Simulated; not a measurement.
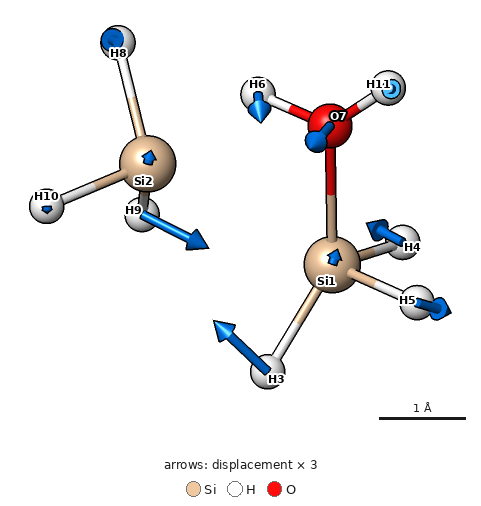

A constrained relaxation of Si₂H₈O. The starting structure is drawn; blue arrows show the displacements, 3 times their true length. The two geometries are superimposed by the best rigid fit.

Style: ball-and-stick. Shown from a free direction.

The reaction that was planned forms Si1–O7, Si2–H6 and breaks Si1–Si2, H6–O7 (atoms numbered from 1 in input order).

Theory: RKS PBE0-D4/def2-SVP.

Input file:
```yaml
crystal:
  periodic: [false, false, false]
  atoms:
    - {symbol: Si, position_ang: [-0.923800, 0.172500, -0.783400]}
    - {symbol: Si, position_ang: [0.933100, -1.035800, 0.667400]}
    - {symbol: H, position_ang: [-0.706500, -0.887000, -1.777100]}
    - {symbol: H, position_ang: [-2.017000, -0.117800, 0.138300]}
    - {symbol: H, position_ang: [-1.519500, 1.181500, -1.700500]}
    - {symbol: H, position_ang: [0.573500, 0.907800, 0.646200]}
    - {symbol: O, position_ang: [-0.020400, 1.606200, 0.006600]}
    - {symbol: H, position_ang: [1.579600, -0.707700, 1.964000]}
    - {symbol: H, position_ang: [0.271100, -2.311000, 0.958600]}
    - {symbol: H, position_ang: [2.079300, -1.367300, -0.193000]}
    - {symbol: H, position_ang: [-0.249400, 2.558700, 0.072800]}
basis:
  gaussian: {orbitals: def2-SVP}
hamiltonian: {xc: pbe0, dispersion: d4}
relax: {f_tol: 0.04, max_steps: 150, escape_saddle: false, constraints: [{distance: [0, 6]}, {distance: [1, 5]}, {distance: [0, 1]}, {distance: [5, 6]}]}
```

Launched with:
```bash
dft run in.yaml --threads 4 --pin off --events-out ev --progress --plain --max-ram 9574MiB
```

Question: Describe the change and its energy.

Answer: Over 9 accepted moves (11 points after the start) the energy falls by 18.9 kJ/mol. Largest force component left free by the constraints: 0.62 eV/Å at the start, 0.032 eV/Å at the end. The line search rejected the trial steps at points 7, 9 of the run, counted from 0. The largest moves after the best rigid fit, 0.31 Å, are those of H3 and H9. By element the largest moves are H 0.31 Å, O 0.26 Å, Si 0.07 Å. Among the contacts that change: Si2–H10 1.471 → 1.503 Å, Si1–H4 1.459 → 1.490 Å, Si1–H3 1.469 → 1.495 Å, Si1–H5 1.488 → 1.511 Å. Among the angles between lasting bonds that change: H3–Si1–O7 140.1° → 123.1°, H6–O7–H11 133.7° → 122.5°, Si1–O7–H11 131.3° → 120.6°. The run took 15 s on 4 threads of Arm Neoverse V1, on a shared host.
